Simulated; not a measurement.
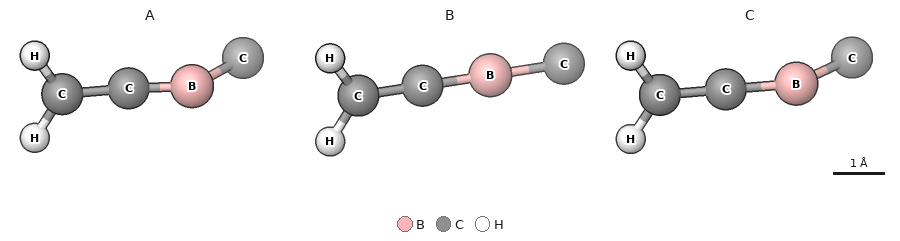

3 geometries from one relaxation of C$_{3}$H$_{2}$B (charge +1), in shuffled order. A ball-and-stick model, seen at a tilt.



All numbers below come from an electronic-structure code, RKS PBE-D4/def2-SVP. Settings: force threshold 0.03 eV/Å; at most 250 steps.

Q: Order the frames from highest to lowest energy.

A: A, C, B. They are steps 0, 4, 8, at +0.753 eV, +0.049 eV relative to the last. After 7 accepted moves (8 points after the start) the energy has fallen by 0.753 eV. The largest force component goes from 8.9 to 0.0038 eV/Å. The line search rejected the trial step at point 2 of the run, counted from 0. A C atom moves most after the best rigid fit: 0.47 Å. Largest moves by element: C 0.47 Å, B 0.43 Å, H 0.16 Å. Among the contacts that change: B–C 1.257 → 1.403 Å, C–H 1.090 → 1.114 Å, B–C 1.501 → 1.522 Å, C–C 1.331 → 1.325 Å. Among the angles between lasting bonds that change: C–B–C 136.0° → 179.8°, B–C–C 174.0° → 180.0°, H–C–H 119.0° → 117.0°.

Timing: the run behind this (6 atoms in its input) took 8 s of wall time on 2 threads of Arm Neoverse V1. Launch command: `dft run in.yaml --threads 2 --pin off --events-out ev --progress --plain --max-ram 4352MiB`. The host was shared, so the time is rough. The program was a development build.
